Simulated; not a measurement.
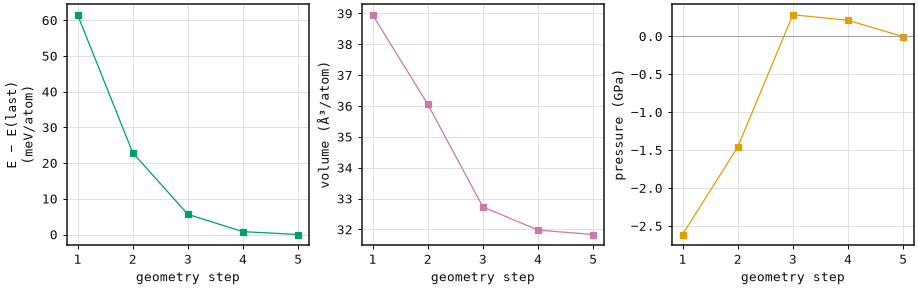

History of a geometry optimisation. Atoms and cell relax. A closing SCF on a freshly chosen basis isn't drawn.

```
crystal:
  lattice:
    - [5.8736496258, 0.0, 0.0]
    - [0.0, 5.8736496258, 0.0]
    - [0.0, 0.0, 4.5168839405]
  atoms:
    - { symbol: Rb, position: [0.5, 0.5, 0.5] }
    - { symbol: Hg, position: [0.0, 0.0, 0.0] }
    - { symbol: Br, position: [0.5, 0.0, 0.0] }
    - { symbol: Br, position: [0.0, 0.5, 0.0] }
kpoints:
  mp_grid: { grid: [8, 8, 10] }
hamiltonian:
  xc: lda
scf:
  occupations: { method: gaussian, width: 0.1 }
output:
  forces: true
  eigenvalues: true
  stress: true
relax:
  adjacent_minimum: "off"
  f_tol: 0.01
  max_steps: 80
  cell: { stress_tol: 0.05 }
```

Command:
```bash
dft run input.yaml --threads 1 --pin off --max-ram 2048MiB --backend cpu --events-out ev --progress --plain --runs-dir out
```

How did the optimisation end?

The optimisation met its thresholds at geometry 5, counting the start as the first. The energy fell by about 62 meV/atom from the first step to the last. All forces vanish by symmetry, so only the cell moves.

Was the starting cell too large or too small?

The volume shrinks from 39.0 to 31.8 Å³ per atom (−18 %), as the pressure goes from −2.6 GPa to about 0 GPa. The start was expanded.

Time and hardware: the calculation behind this (4 atoms in its input) took 2.1 min of wall time on one thread of Arm Neoverse V1, with a peak memory of 0.55 GiB. The host was shared, so the time is rough. The program was a development build.
